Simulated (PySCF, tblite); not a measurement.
# C5H6BBrO2: geometry, infrared bands and NMR shifts

What infrared bands and NMR shifts should C5H6BBrO2 (`C=CC1=C(B(O)O)[C@H]1Br`) show?

Programs: tblite 0.8.0 and PySCF 2.14.0, with density-fitted response routines of our own. Each step states its level of theory. These are calculated values for one molecule in the gas phase, unless marked as measured. Atoms are numbered from 0 throughout.

**1. The molecule as given**

15 atoms, charge 0, multiplicity 1; geometry from: force field or distance geometry start.

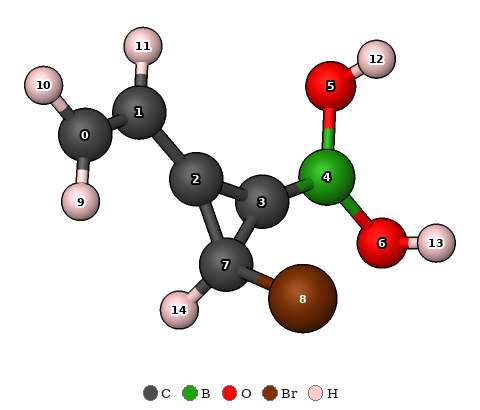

The starting geometry (carbon dark grey, boron green, oxygen red, bromine brown, hydrogen pink), atoms numbered; sticks join atoms by distance.

**2. Optimising the geometry with GFN2-xTB**

The job: settings as JSON, then the geometry in Å.

```
{"job": {"kind": "relax", "xc": "GFN2-xTB", "basis": "xTB"}, "charge": 0, "multiplicity": 1}
C     -3.065200    -0.004800     0.155300
C     -1.904100     0.389200    -0.338400
C     -0.646200    -0.211600     0.161600
C      0.787100    -0.291400     0.124000
B      2.163400     0.159000    -0.424900
O      2.216700     1.187700    -1.470800
O      3.397100    -0.442900     0.060700
C      0.034400    -1.094800     0.991500
Br     0.099000    -0.517600     2.830300
H     -3.142100    -0.766000     0.927100
H     -3.989200     0.445100    -0.215800
H     -1.859700     1.145900    -1.091700
H      2.283500     2.043800    -0.960800
H      3.670600     0.123300     0.825500
H     -0.049600    -2.157000     0.692100
```

Command:

```bash
$ OMP_NUM_THREADS=1 python probes_run.py task.json out
```

The driver reads the jobs from task.json and runs them one after another.

Log:

```text
step      E/eV     max force
  0    -737.69832    4.990
  1    -738.49199    2.528
  2    -738.71049    2.604
  3    -738.83948    0.913
  4    -738.91654    0.851
  5    -738.98273    1.032
  6    -739.04477    0.898
  7    -739.10980    0.815
  8    -739.16652    0.736
  9    -739.22474    0.781
 10    -739.29294    0.727
 11    -739.38017    1.073
 12    -739.45320    0.946
 13    -739.47572    1.951
 14    -739.52597    1.723
 15    -739.58397    0.637
 16    -739.61820    0.618
 17    -739.74724    1.288
 18    -739.78357    0.548
 19    -739.81087    0.318
 20    -739.82389    0.462
 21    -739.85191    0.412
 22    -739.87229    0.674
 23    -739.88530    0.409
 24    -739.90578    0.346
 25    -739.92156    0.273
 26    -739.92914    0.271
 27    -739.93479    0.210
 28    -739.93774    0.118
 29    -739.93969    0.120
 30    -739.94181    0.135
 31    -739.94471    0.149
 32    -739.94772    0.194
 33    -739.95002    0.114
 34    -739.95183    0.170
 35    -739.95399    0.204
 36    -739.95744    0.214
 37    -739.96214    0.251
 38    -739.96589    0.182
 39    -739.96840    0.167
 40    -739.97005    0.103
 41    -739.97111    0.092
 42    -739.97195    0.098
 43    -739.97255    0.056
 44    -739.97299    0.050
 45    -739.97337    0.054
 46    -739.97373    0.049
 47    -739.97407    0.045
 48    -739.97435    0.047
 49    -739.97456    0.030
 50    -739.97468    0.029
 51    -739.97477    0.027
 52    -739.97488    0.025
 53    -739.97504    0.032
 54    -739.97520    0.031
 55    -739.97531    0.027
 56    -739.97538    0.018
 57    -739.97544    0.024
 58    -739.97551    0.028
 59    -739.97557    0.023
 60    -739.97560    0.014
 61    -739.97563    0.013
 62    -739.97566    0.014
 63    -739.97569    0.015
 64    -739.97572    0.012
 65    -739.97574    0.010
 66    -739.97576    0.011
 67    -739.97578    0.011
 68    -739.97580    0.011
 69    -739.97582    0.012
 70    -739.97583    0.012
 71    -739.97585    0.012
 72    -739.97586    0.013
 73    -739.97588    0.012
 74    -739.97591    0.016
 75    -739.97595    0.026
 76    -739.97601    0.037
 77    -739.97609    0.040
 78    -739.97615    0.028
 79    -739.97620    0.016
 80    -739.97624    0.016
 81    -739.97629    0.025
 82    -739.97635    0.032
 83    -739.97640    0.025
 84    -739.97642    0.017
 85    -739.97645    0.016
 86    -739.97650    0.019
 87    -739.97656    0.020
 88    -739.97659    0.011
 89    -739.97660    0.006
```

Hardware: 1 thread of Arm Neoverse N1, shared host.

Along the way: (not every step is listed)

| step | energy from step 0 (eV) | largest force (eV/Å) |
| --- | --- | --- |
| 0 | 0.0000 | 4.9900 |
| 1 | -0.7937 | 2.5284 |
| 2 | -1.0122 | 2.6037 |
| 3 | -1.1412 | 0.9127 |
| 4 | -1.2182 | 0.8506 |
| 5 | -1.2844 | 1.0319 |
| 6 | -1.3465 | 0.8979 |
| 7 | -1.4115 | 0.8152 |
| 8 | -1.4682 | 0.7360 |
| 15 | -1.8857 | 0.6369 |
| 22 | -2.1740 | 0.6738 |
| 29 | -2.2414 | 0.1195 |
| 36 | -2.2591 | 0.2141 |
| 43 | -2.2742 | 0.0561 |
| 50 | -2.2764 | 0.0285 |
| 57 | -2.2771 | 0.0238 |
| 64 | -2.2774 | 0.0116 |
| 71 | -2.2775 | 0.0120 |
| 78 | -2.2778 | 0.0280 |
| 84 | -2.2781 | 0.0174 |
| 85 | -2.2781 | 0.0156 |
| 86 | -2.2782 | 0.0186 |
| 87 | -2.2782 | 0.0195 |
| 88 | -2.2783 | 0.0109 |
| 89 | -2.2783 | 0.0057 |

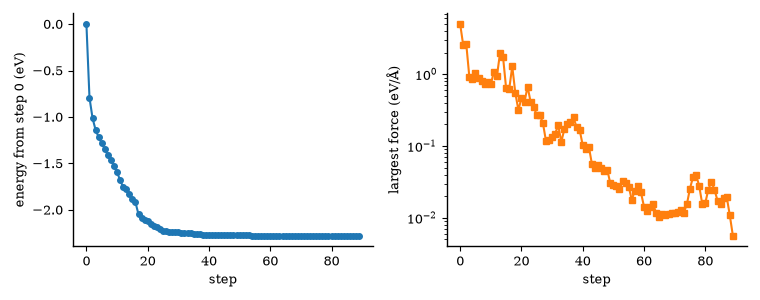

Energy and largest force along the relaxation.

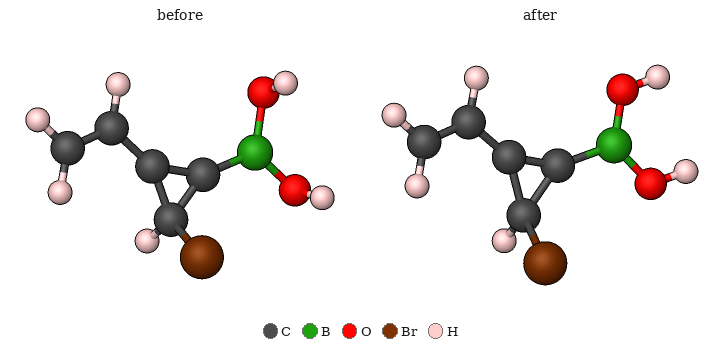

Before and after, at one scale.

Close pairs (by a distance rule), those that changed most:

| bond | before (Å) | after (Å) | change (Å) |
| --- | --- | --- | --- |
| B4–O5 | 1.468 | 1.355 | -0.113 |
| C2–C3 | 1.436 | 1.328 | -0.108 |
| B4–O6 | 1.456 | 1.352 | -0.104 |
| C3–C7 | 1.402 | 1.491 | +0.089 |
| C2–C7 | 1.390 | 1.473 | +0.083 |
| C1–C2 | 1.481 | 1.417 | -0.064 |
| O5–H12 | 0.999 | 0.958 | -0.041 |
| C7–Br8 | 1.928 | 1.969 | +0.041 |

The final coordinates are the input of the step that follows.

**3. Infrared spectrum with GFN2-xTB**

The job: settings as JSON, then the geometry in Å.

```
{"job": {"kind": "ir", "xc": "GFN2-xTB", "basis": "xTB"}, "charge": 0, "multiplicity": 1}
C     -3.069616    -0.031831     0.134208
C     -1.893723     0.363823    -0.353958
C     -0.664158    -0.176028     0.099328
C      0.662946    -0.187777     0.150957
B      2.046951     0.383413    -0.217830
O      2.083702     1.380660    -1.135065
O      3.128977    -0.151564     0.390393
C     -0.063411    -1.165622     1.010739
Br    -0.157314    -0.866297     2.954647
H     -3.132511    -0.788044     0.899462
H     -3.996949     0.396035    -0.204464
H     -1.821419     1.131883    -1.112859
H      2.942683     1.739719    -1.359725
H      3.989310     0.210405     0.178799
H     -0.059882    -2.230785     0.831214
```

Log:

```text
mode    cm-1     km/mol
  1      21.2      0.28
  2      61.2      3.38
  3      70.6      1.02
  4      81.9      1.81
  5     133.9      1.28
  6     227.6      3.68
  7     261.4     16.12
  8     315.1      8.87
  9     360.2      1.05
 10     416.3     22.26
 11     519.1      3.45
 12     521.6      2.79
 13     556.5      9.32
 14     583.3    179.81
 15     597.2    198.66
 16     670.7     12.32
 17     677.3      5.17
 18     771.1      3.62
 19     890.6      7.21
 20     910.7    257.74
 21     940.6     84.12
 22     953.8     24.55
 23     996.2     19.50
 24    1011.7      3.10
 25    1121.9     37.49
 26    1179.9    126.71
 27    1215.9     60.56
 28    1261.1    160.65
 29    1265.1    305.67
 30    1312.7    222.07
 31    1395.4      4.46
 32    1633.0      0.44
 33    1853.8    118.30
 34    3036.1     20.07
 35    3058.6     20.72
 36    3105.8      8.12
 37    3140.7     30.50
 38    3610.1      4.67
 39    3620.5     10.35
```

Which atoms move in the most intense modes:

| cm⁻¹ | km/mol | atoms |
| --- | --- | --- |
| 583 | 179.8 | H13 35 %, H12 25 %, C3 15 %, C7 13 % |
| 597 | 198.7 | B4 44 %, C7 15 %, C3 15 % |
| 911 | 257.7 | H13 51 %, H12 38 % |
| 1180 | 126.7 | C2 18 %, H14 16 %, B4 16 %, C7 15 % |
| 1261 | 160.7 | H11 42 %, B4 28 % |
| 1265 | 305.7 | B4 46 %, H11 26 % |
| 1313 | 222.1 | B4 34 %, C2 16 %, C3 16 % |
| 1854 | 118.3 | C2 51 %, C3 41 % |

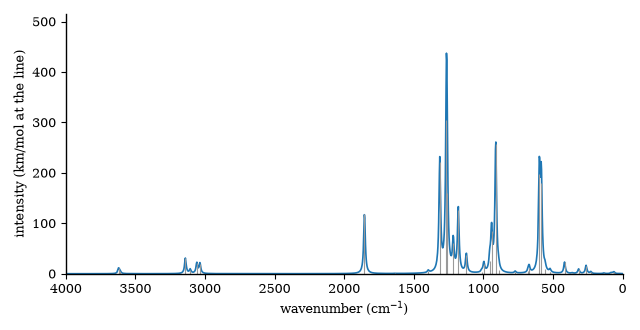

The infrared spectrum from these modes, unscaled. Lines are broadened to a width of 14 cm⁻¹ (Lorentzian).

**4. Shielding tensors: PBE0/pcSseg-1**

The job, as its differences from that of step 3:

```diff
@@ -1,2 +1,2 @@
-{"job": {"kind": "ir", "xc": "GFN2-xTB", "basis": "xTB"}, "charge": 0, "multiplicity": 1}
+{"job": {"kind": "nmr", "xc": "PBE0", "basis": "pcSseg-1"}, "charge": 0, "multiplicity": 1}
 C     -3.069616    -0.031831     0.134208
```

With the program's defaults for keys left out, this is: GIAO PBE0/pcSseg-1 NMR shielding, non-relativistic, gas phase.

Log:

```text
coarse grid: 63608 points
cycle   1  E = -2942.4353884906  dE =  3.115e-01  |g| = 1.091e+00  |ddm| = 3.765e+00
cycle   2  E = -2942.3378262078  dE =  9.756e-02  |g| = 1.202e+00  |ddm| = 1.292e+00
cycle   3  E = -2942.5760961729  dE = -2.383e-01  |g| = 2.052e-01  |ddm| = 8.423e-01
cycle   4  E = -2942.5825467395  dE = -6.451e-03  |g| = 6.164e-02  |ddm| = 1.692e-01
cycle   5  E = -2942.5832223890  dE = -6.756e-04  |g| = 2.946e-02  |ddm| = 8.525e-02
cycle   6  E = -2942.5834348562  dE = -2.125e-04  |g| = 5.058e-03  |ddm| = 3.131e-02
cycle   7  E = -2942.5834409941  dE = -6.138e-06  |g| = 1.396e-03  |ddm| = 8.084e-03
final grid: 134976 points
cycle   8  E = -2942.5833815908  dE =  7.341e-07  |g| = 2.223e-03  |ddm| = 4.772e-03
cycle   9  E = -2942.5833792638  dE =  2.327e-06  |g| = 3.703e-03  |ddm| = 7.252e-03
cycle  10  E = -2942.5833828913  dE = -3.628e-06  |g| = 3.474e-04  |ddm| = 4.444e-03
cycle  11  E = -2942.5833829226  dE = -3.129e-08  |g| = 4.801e-05  |ddm| = 3.516e-04
cycle  12  E = -2942.5833829232  dE = -5.502e-10  |g| = 1.680e-05  |ddm| = 7.090e-05
converged SCF energy = -2942.5833829232

GIAO shielding tensors (ppm)
atom      isotropic    diamagn.    paramagn.     s11        s22        s33       span
  0 C       46.705     254.115    -207.410    -65.461     40.028    165.547    231.008
  1 C       56.506     253.120    -196.614    -59.593     62.145    166.966    226.559
  2 C       36.623     258.494    -221.871    -98.598     43.666    164.800    263.398
  3 C       58.459     249.735    -191.276    -52.628     44.170    183.836    236.464
  4 B       78.744     195.690    -116.946     58.511     86.587     91.133     32.621
  5 O      212.905     386.556    -173.651    126.675    249.474    262.565    135.891
  6 O      211.945     383.700    -171.755    121.648    250.629    263.559    141.911
  7 C      144.433     249.780    -105.347     93.249    106.841    233.209    139.960
  8 Br    2141.777    3124.119    -982.341   1400.935   1945.980   3078.418   1677.483
  9 H       25.223      30.629      -5.406     22.091     23.923     29.654      7.563
 10 H       25.309      27.781      -2.472     23.140     24.802     27.986      4.846
 11 H       24.529      31.166      -6.637     21.684     23.832     28.072      6.387
 12 H       28.012      29.887      -1.875     22.171     23.688     38.178     16.008
 13 H       27.840      29.264      -1.424     22.097     23.688     37.736     15.639
 14 H       27.517      30.875      -3.358     20.170     25.311     37.070     16.900
```

Wall time 72 s (1 thread of Arm Neoverse N1, shared host); peak memory 0.86 GiB.

The references, computed at this level on geometries of the same kind, shield at (ppm): ¹H TMS 31.72, ¹³C TMS 186.9, ¹⁷O H2O 336.1, ¹¹B BF3·OEt2 100.1, ⁷⁹Br HBr 2622. Their shielding less the atom's gives the shift. The references are single molecules in the gas phase, so shifts against H2O, NH3, PH3, H3PO4 or CFCl3 are not on the usual liquid scales and can be off by tens of ppm. Atoms listed in one row are averaged.

| atoms | environment | σ (ppm) | δ (ppm) | δ scaled to CDCl3 |
| --- | --- | --- | --- | --- |
| C2 | fully substituted alkene carbon | 36.6 | 150.3 | 144.8 |
| C0 | terminal =CH2 carbon | 46.7 | 140.2 | 134.9 |
| C1 | alkene CH | 56.5 | 130.4 | 125.4 |
| C3 | fully substituted alkene carbon | 58.5 | 128.5 | 123.5 |
| C7 | three-membered-ring carbon bearing a halogen | 144.4 | 42.5 | 24.7 |
| H11 | hydrogen on an alkene CH | 24.53 | 7.19 | 6.88 |
| H9 | hydrogen on a terminal =CH2 carbon | 25.22 | 6.49 | 6.23 |
| H10 | hydrogen on a terminal =CH2 carbon | 25.31 | 6.41 | 6.15 |
| H14 | hydrogen on a three-membered-ring carbon bearing a halogen | 27.52 | 4.20 | 4.06 |
| H12, H13 | hydrogen on an oxygen bonded to B | 27.93 | 3.79 | – |
| B4 | boron bonded to C, 2 O | 78.7 | 21.3 | – |
| O5, O6 | oxygen bonded to B, H | 212.4 | 123.7 | – |
| Br8 | bromine bonded to C | 2142 | 480 | – |

The scaled column applies a straight-line fit of computed shieldings to shifts measured in CDCl3, with any fitted terms for Cl, Br or S neighbours (root-mean-square error 0.16 ppm for H, 1.9 ppm for C).

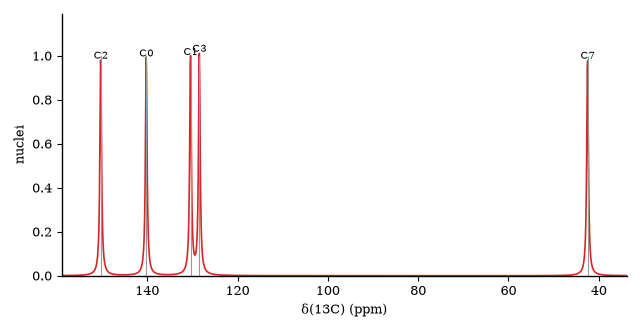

¹³C lines at the computed shifts, without couplings. Lines are broadened to a width of 0.43 ppm (Lorentzian).

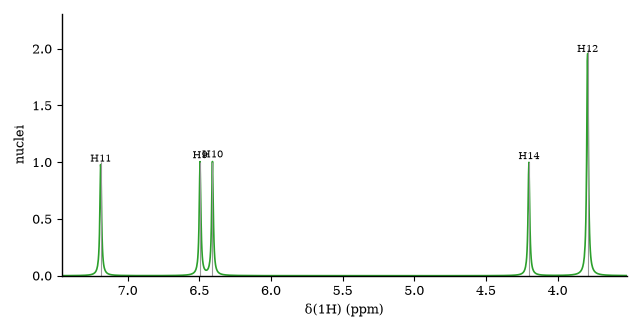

¹H lines at the computed shifts, without couplings. Lines are broadened to a width of 0.01 ppm (Lorentzian).

Charges from the same density, by scheme (e):

| atoms | Mulliken | IAO | Hirshfeld | ESP fit |
| --- | --- | --- | --- | --- |
| C0 | -0.09 | -0.26 | -0.06 | -0.29 |
| C1 | -0.22 | -0.16 | -0.04 | -0.19 |
| C2 | 0.03 | 0.06 | 0.02 | 0.17 |
| C3 | -0.06 | -0.12 | -0.08 | -0.10 |
| B4 | 0.49 | 0.49 | 0.25 | 0.65 |
| O5, O6 | -0.39 | -0.54 | -0.25 | -0.68 |
| C7 | -0.17 | -0.17 | -0.04 | -0.30 |
| Br8 | -0.19 | -0.13 | -0.12 | -0.15 |

Hirshfeld charges:

C0 -0.06; C1 -0.04; C2 0.02; C3 -0.08; B4 0.25; O5 -0.26; O6 -0.25; C7 -0.04; Br8 -0.12; H9 0.05; H10 0.06; H11 0.06; H12 0.18; H13 0.18; H14 0.04

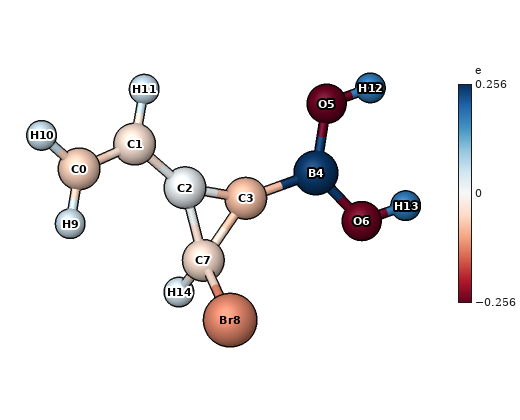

Hirshfeld charges, as colours on the atoms.

Mayer bond orders: C0–C1 1.87, C1–C2 1.15, C2–C3 1.45, C3–B4 0.91, B4–O5 1.25, B4–O6 1.29, C3–C7 0.92, C7–Br8 0.95, C7–C2 0.95.

Ring of atoms C2, C3, C7: NICS(0) -28.8, NICS(1) -8.3, NICS(1)zz -16.2 ppm (means of both faces; NICS(1) differs between them: -9.8 and -6.8).

The two faces differ (NICS(1)zz -12.5 and -19.8 ppm).

In rings of three or four atoms NICS is ruled by the nearby σ bonds, so it says little on aromaticity.

**5. Results**

```
                                                               quantity                                 value
                              strongest single infrared mode (GFN2-xTB)                 1265 cm⁻¹, 306 km/mol
                                           zero-point energy (GFN2-xTB)                         63.4 kcal/mol
                                 ¹³C shifts against TMS (PBE0/pcSseg-1)  150.3, 140.2, 130.4, 128.5, 42.5 ppm
 ¹H shifts against TMS (PBE0/pcSseg-1, means over atoms taken as alike)      7.19, 6.49, 6.41, 4.20, 3.79 ppm
                            ¹¹B shifts against BF3·OEt2 (PBE0/pcSseg-1)                              21.3 ppm
¹⁷O shifts against H2O (PBE0/pcSseg-1, means over atoms taken as alike)                             123.7 ppm
                                ⁷⁹Br shifts against HBr (PBE0/pcSseg-1)                               480 ppm
```

In words: The optimisation took 89 steps and gained 2.278 eV; among the close pairs (by a distance rule), B4–O5 changed most, from 1.468 to 1.355 Å. All 39 modes are real, so the xTB geometry is a minimum. The strongest single mode, at 1265 cm⁻¹, moves mainly B4 and H11. Unscaled tight-binding wavenumbers are off by several per cent, some by more. Its intensities can rank the bands wrongly. C7 stands next to heavy halogen, whose spin-orbit shielding this run leaves out, so the computed shift lies too far downfield, most of all for carbon beside Br or I. The most deshielded hydrogen is H11 (hydrogen on an alkene CH), at 7.19 ppm: attached to an sp2 carbon and in the plane of the double bond. At PBE0/pcSseg-1: The largest span, 1677 ppm, is at Br8, where the paramagnetic term is -982 ppm. Spin-orbit coupling is left out, which matters for shieldings and couplings at and beside the heavy atoms.
